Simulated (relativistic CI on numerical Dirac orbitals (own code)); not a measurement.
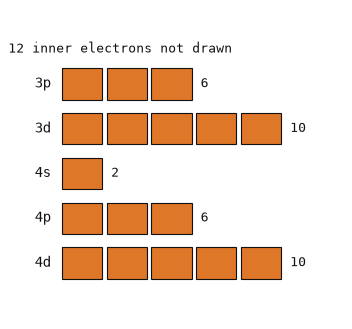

Figure 1. The outer shells of the leading configuration of the lowest level: a box for each of the 2l + 1 orbitals, shaded by the share of the shell that is filled, with the electron count at the right.

# Mc⁶⁹⁺: relativistic CI calculation

System: Mc⁶⁹⁺.
Method: Dirac-Coulomb-Breit CI, KLI orbitals optimised for each configuration, model QED (radiative potential, 1s self-energy scaled to tabulated hydrogen-like ionisation energies) (relativistic CI on numerical Dirac orbitals, in-house).

### Input file
```
atom Mc  Z=115  charge=69  electrons=46
nucleus A=290  rms_radius_fm=6.1036
hamiltonian dirac-coulomb  breit=on  qed=on  c_scale=1
orbitals kli  potential=per-configuration
slater_scale 1
correlation none
mixing on
configurations
  [Kr] 4d10
  [Kr] 4d9 4f
  [Ar] 3d10 4s2 4p5 4d10 4f
  [Ar] 3d10 4s 4p6 4d10 4f
  [Kr] 4d9 5s
  [Kr] 4d9 5p
  [Kr] 4d9 5d
  [Ar] 3d10 4s2 4p5 4d10 5s
  [Kr] 4d9 5f
  [Kr] 4d9 5g
  [Ar] 3d10 4s2 4p5 4d10 5p
  [Kr] 4d9 6s
  [Ar] 3d10 4s2 4p5 4d10 5d
  [Kr] 4d9 6p
  [Ar] 3d10 4s 4p6 4d10 5s
  [Ar] 3d10 4s2 4p5 4d10 5f
  [Kr] 4d9 6d
  [Ar] 3d10 4p6 4d10 4f2
  [Ar] 3d10 4p6 4d9 4f3
  [Ar] 3d10 4p5 4d10 4f3
  [Ar] 3d10 4p6 4d9 4f2 5s
  [Ar] 3d10 4p6 4d9 4f2 5p
  [Ar] 3d10 4p6 4d9 4f2 5d
end
```

Hardware: 1 thread of Intel Xeon (Sapphire Rapids), 192 GiB of memory available, shared host.

The run was one of a batch that the task file lists, launched with:
```bash
python <driver script> task.json out
```

The program writes its results to a structured record and prints no log; tables and figures of this report are taken from that record.

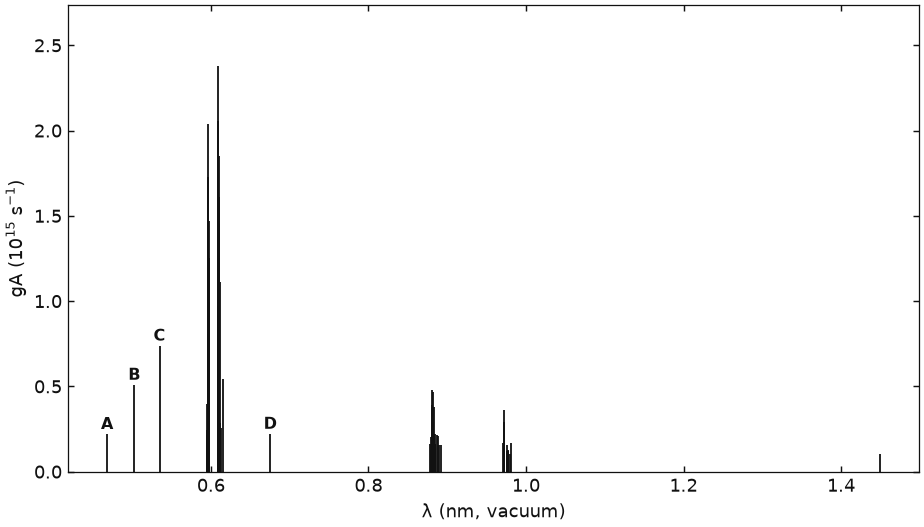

Figure 2. The stronger electric dipole lines (weighted rates gA) for Mc⁶⁹⁺. A: 4s² 4p⁵ 4d¹⁰ 5d [(4p₃/₂)³ 5d₅/₂] J = 1 → 4s² 4p⁶ 4d¹⁰ ¹S₀, 0.4680 nm, gA = 2.2×10¹⁴ s⁻¹; B: 4s² 4p⁶ 4d⁹ 5f [(4d₃/₂)³ 5f₅/₂] J = 1 → 4s² 4p⁶ 4d¹⁰ ¹S₀, 0.5027 nm, gA = 5.1×10¹⁴ s⁻¹; C: 4s² 4p⁶ 4d⁹ 5f [(4d₅/₂)⁵ 5f₇/₂] J = 1 → 4s² 4p⁶ 4d¹⁰ ¹S₀, 0.5347 nm, gA = 7.4×10¹⁴ s⁻¹; D: 4s² 4p⁵ 4d¹⁰ 5s J = 1 (odd, mixed, level 39) → 4s² 4p⁶ 4d¹⁰ ¹S₀, 0.6753 nm, gA = 2.2×10¹⁴ s⁻¹. The strongest lettered line, C, lies in the soft X-ray region.

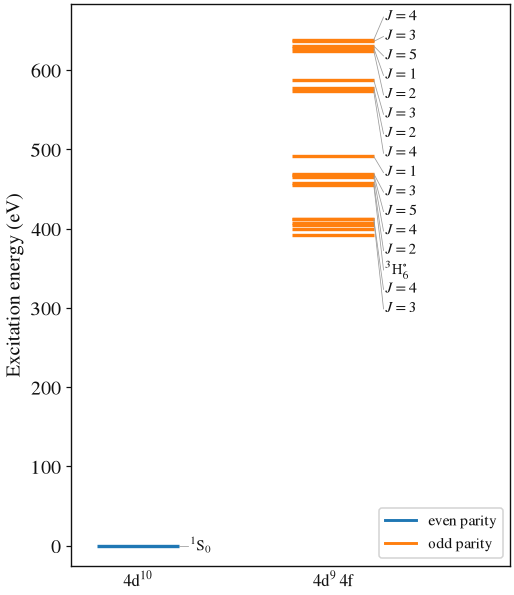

Figure 3. Level diagram of Mc⁶⁹⁺ (moscovium, Z = 115). The lowest level is 4d¹⁰ ¹S₀. The first excited level, 4d⁹ 4f ³P°₀, lies at 391 eV. It is also the lowest level of opposite parity. The levels are close to jj coupling (mean leading weight 63 % in LS and 98 % in jj).

| Configuration | Level | E (eV) |
| --- | --- | --- |
| 4d¹⁰ | ¹S₀ | 0 |
| 4d⁹ 4f | ³P°₀ | 391.5 |
| 4d⁹ 4f | [(4d₅/₂)⁵ 4f₅/₂] J = 1 | 399.0 |
| 4d⁹ 4f | [(4d₅/₂)⁵ 4f₅/₂] J = 5 | 404.2 |
| 4d⁹ 4f | [(4d₅/₂)⁵ 4f₅/₂] J = 2 | 406.6 |
| 4d⁹ 4f | [(4d₅/₂)⁵ 4f₅/₂] J = 3 | 411.6 |
| 4d⁹ 4f | [(4d₅/₂)⁵ 4f₅/₂] J = 4 | 412.5 |
| 4d⁹ 4f | ³H°₆ | 454.9 |
| 4d⁹ 4f | [(4d₅/₂)⁵ 4f₇/₂] J = 2 | 457.3 |
| 4d⁹ 4f | [(4d₅/₂)⁵ 4f₇/₂] J = 4 | 464.8 |
| 4d⁹ 4f | [(4d₅/₂)⁵ 4f₇/₂] J = 5 | 468.0 |
| 4d⁹ 4f | [(4d₅/₂)⁵ 4f₇/₂] J = 3 | 469.3 |
| 4d⁹ 4f | [(4d₅/₂)⁵ 4f₇/₂] J = 1 | 491.0 |
| 4d⁹ 4f | [(4d₃/₂)³ 4f₅/₂] J = 4 | 573.1 |
| 4d⁹ 4f | [(4d₃/₂)³ 4f₅/₂] J = 2 | 577.7 |
| 4d⁹ 4f | [(4d₃/₂)³ 4f₅/₂] J = 3 | 587.3 |
| 4d⁹ 4f | [(4d₃/₂)³ 4f₇/₂] J = 2 | 624.4 |
| 4d⁹ 4f | [(4d₃/₂)³ 4f₅/₂] J = 1 | 627.9 |

### Results in brief

```tsv
quantity	value
outcome	converged
lowest level	4s² 4p⁶ 4d¹⁰ ¹S₀
first excited level	4s² 4p⁶ 4d⁹ 4f ³P°₀, 3,157,572 cm⁻¹
ionisation energy	5249.628 eV
levels computed	2658
SCF iterations	164
wall time	4.5 s
```

### Remarks

Limits: only a limited list of configurations is included, so lower levels can be missing; first configuration taken from a lighter isoelectronic ion; only lines among the lowest 400 of 2658 levels are drawn, so those from 4p⁶ 4d⁹ 4f³ are incomplete.
